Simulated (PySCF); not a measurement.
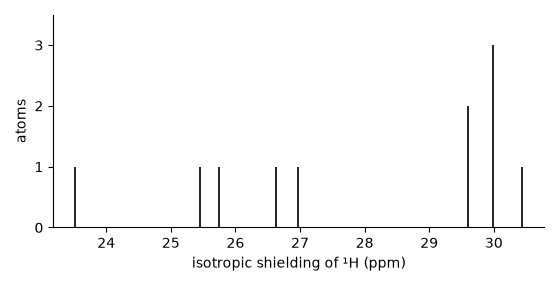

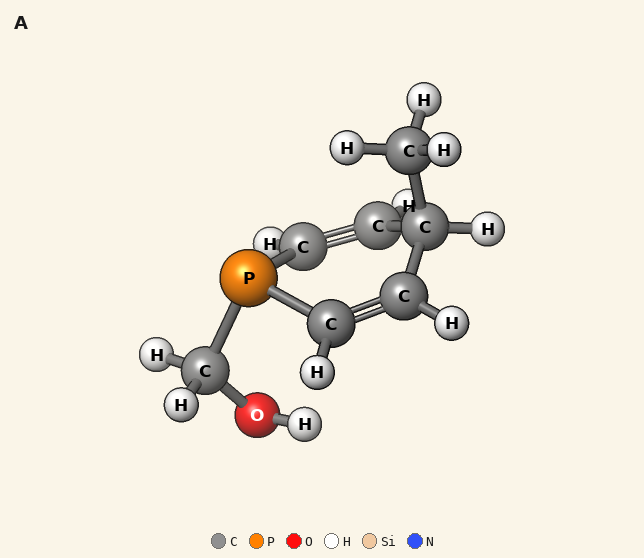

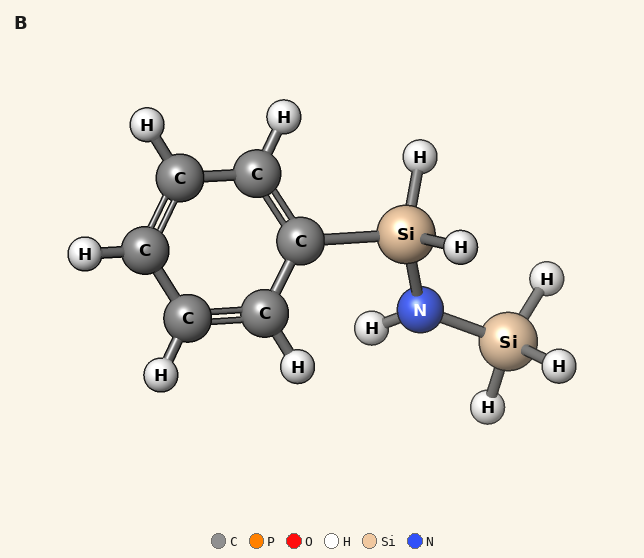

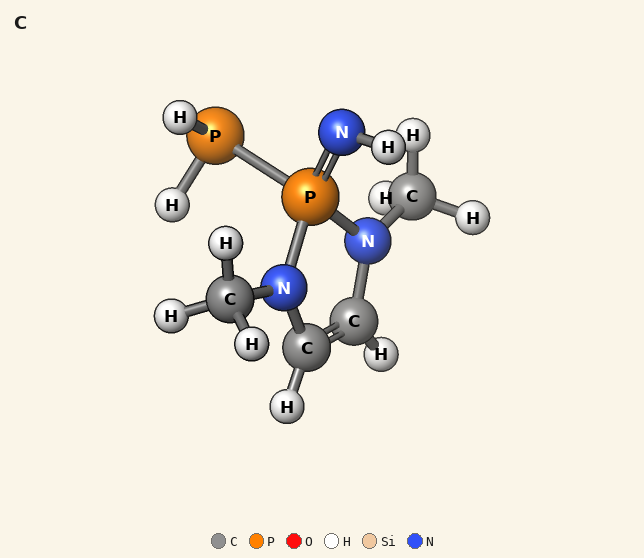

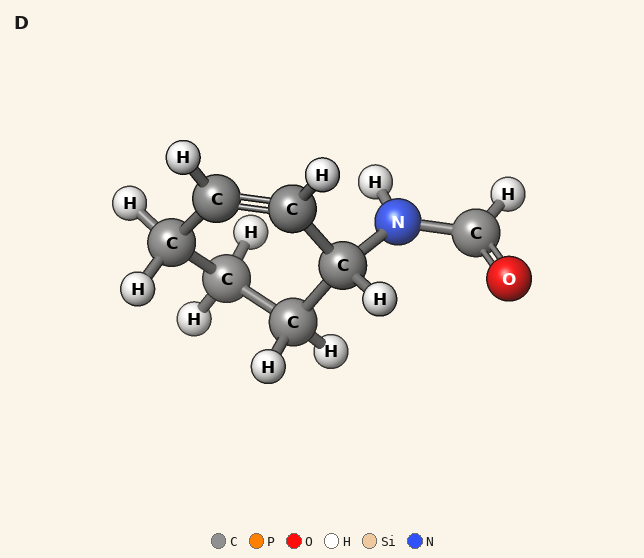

The sticks are computed shieldings of one of the molecules, for one fixed geometry (GFN2-xTB) with near-equal lines merged to their mean. Low shielding means a high chemical shift. Method: GIAO PBE0/pcSseg-1 NMR shielding, non-relativistic, gas phase (PySCF 2.14.0).

Question: Which molecule gives this pattern?

Answer: D, `O=CN[C@H]1C=CCCC1`. Its 11 H atoms give lines at 23.52, 25.45, 25.75, 26.63, 26.97, 29.59 (2 atoms), 29.98 (3 atoms), 30.44 ppm.

The geometry is semi-empirical. Around P, Si such bond lengths and angles can be off by a tenth of an ångström or more and by several degrees, and values that hang on the shape move with them.

Run times: 4 timed runs behind this (PBE0/pcSseg-1 NMR shielding; inputs of 20 atoms) took 30 to 57 s of wall time each, on one thread of Arm Neoverse V2 (where recorded). Some hosts were shared, so the times are rough.
